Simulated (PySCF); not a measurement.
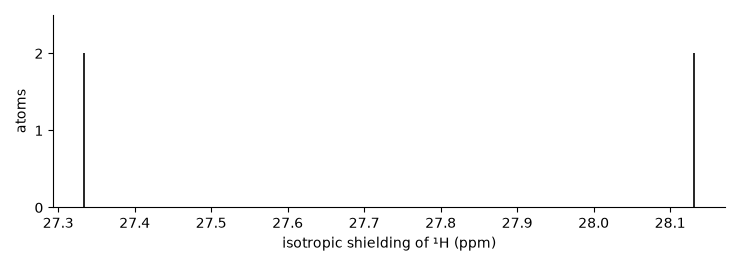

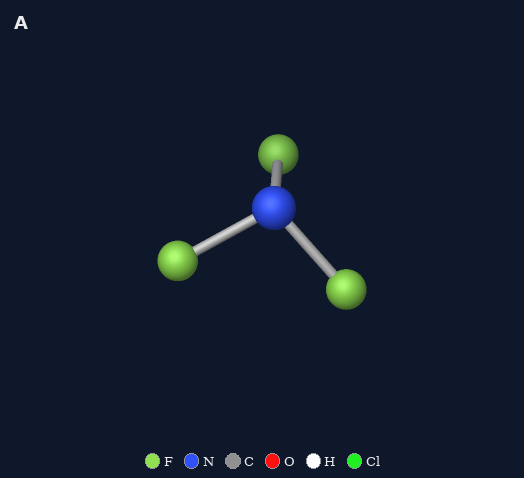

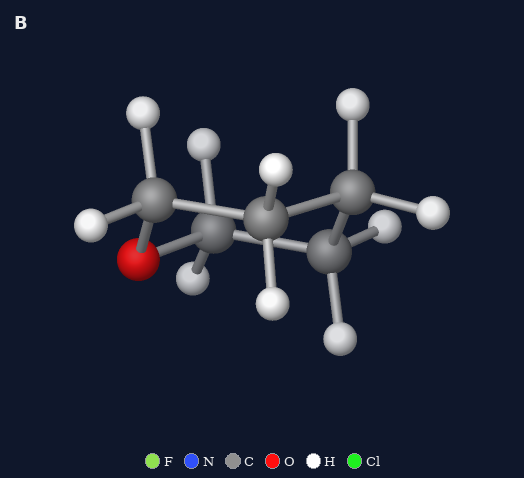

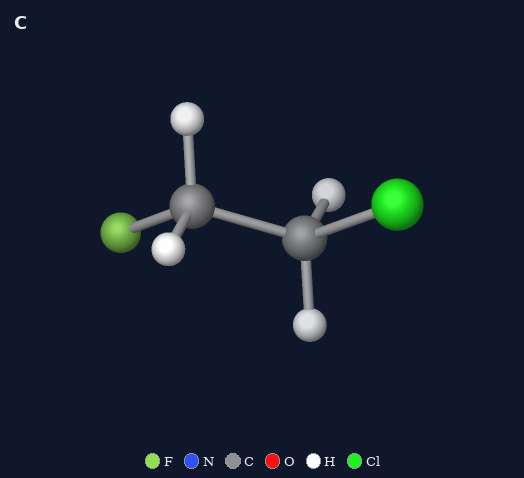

The sticks are computed shieldings of one of the molecules, for one fixed geometry (PBE0-D3(BJ)/def2-TZVP) without averaging over rotations. Low shielding means a high chemical shift. Method: GIAO WP04/pcSseg-2 NMR shielding, non-relativistic, IEF-PCM chloroform (PySCF 2.14.0).

### Match the spectrum to a structure.

C, `FCCCl`. Its 4 H atoms give lines at 27.33 (2 atoms), 28.13 (2 atoms) ppm.

Time and hardware: 3 timed runs behind this (WP04/pcSseg-2 NMR shielding; inputs of 4 to 16 atoms) took 4.1 to 67 s of wall time each, on one thread of Arm Neoverse V1. The hosts were shared with other jobs, which can slow a run.
